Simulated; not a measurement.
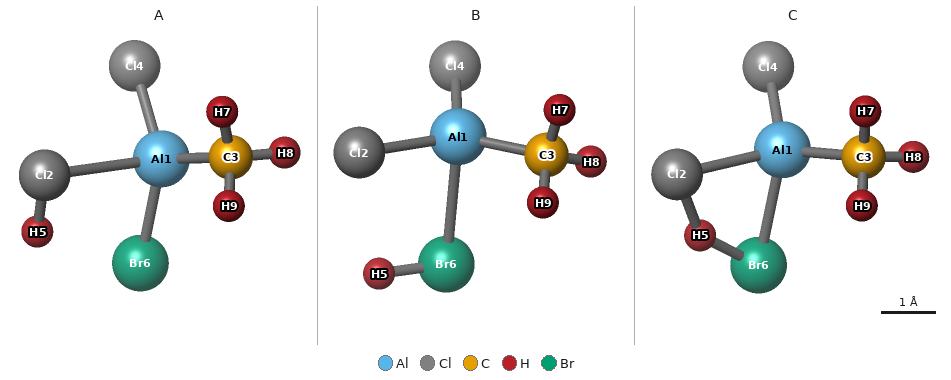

Three geometries of CH4AlBrCl2: a saddle point and the two minima that it joins, in shuffled order. A ball-and-stick model, seen at a tilt. Sticks join atoms that are closer than about 1.2 times the sum of their covalent radii (a little more with hydrogen).

Stationary points at PBE0-D4/def2-TZVP, single-point energies with CCSD(T)/CBS, CCSD(T), r2SCAN-D4, wB97X-V (def2-TZVPP where no basis is named). The energies are electronic, without zero-point or thermal terms, and both ends are the minima reached downhill from the saddle, with any fragments still in contact. CCSD(T)/CBS stands for a frozen-core estimate: MP2 correlation extrapolated from def2-TZVPP and def2-QZVPP, CCSD(T) minus MP2 from the smaller set.

Which frame is the transition state, what reaction does it lead through, and what barrier is to be expected?

Answer. Frame C is the saddle point. Counted by bonded pieces, B holds CH₃AlCl₂ + HBr and A holds CH₃AlBrCl + HCl. From B over the saddle to A, bonds form: Al1–Br6 (2.79 → 2.50 → 2.30 Å), Cl2–H5 (2.89 → 1.63 → 1.29 Å). Bonds break: Al1–Cl2 (2.12 → 2.27 → 2.60 Å), H5–Br6 (1.43 → 1.66 → 2.69 Å). The saddle has one imaginary mode, 338i cm⁻¹. With CCSD(T)/CBS the barrier is 29.5 kJ/mol from B and 29.7 kJ/mol from A, and A lies 0.1 kJ/mol below B.

| level | barrier from B (kJ/mol) | barrier from A (kJ/mol) | A less B (kJ/mol) |
| --- | --- | --- | --- |
| CCSD(T)/CBS | 29.5 | 29.7 | −0.1 |
| CCSD(T) | 31.4 | 32.3 | −1.0 |
| r2SCAN-D4 | 8.8 | 10.6 | −1.9 |
| wB97X-V | 30.9 | 31.8 | −0.9 |

Against CCSD(T)/CBS, wB97X-V comes closest on the barrier from B (+1.4 kJ/mol) and r2SCAN-D4 misses most (−20.7 kJ/mol).

Wall time of the runs with 9 atoms in the input, where recorded: r2SCAN-D4/def2-TZVPP (3 runs), 3.5 to 4.7 s each; wB97X-V/def2-TZVPP (3 runs), 6 to 15 s each; PBE0-D4/def2-TZVP vibrational analysis (3 runs), 2 to 2.2 min each; CCSD(T)/def2-TZVPP (3 runs), 2.7 to 2.8 min each. They ran on 8 threads of Arm Neoverse V1. Launch command: `dft run in.yaml --threads 8 --pin off --events-out ev --progress --plain --max-ram 19148MiB`. This isn't a like-for-like benchmark. The hosts were shared with other jobs. The program was a development build.
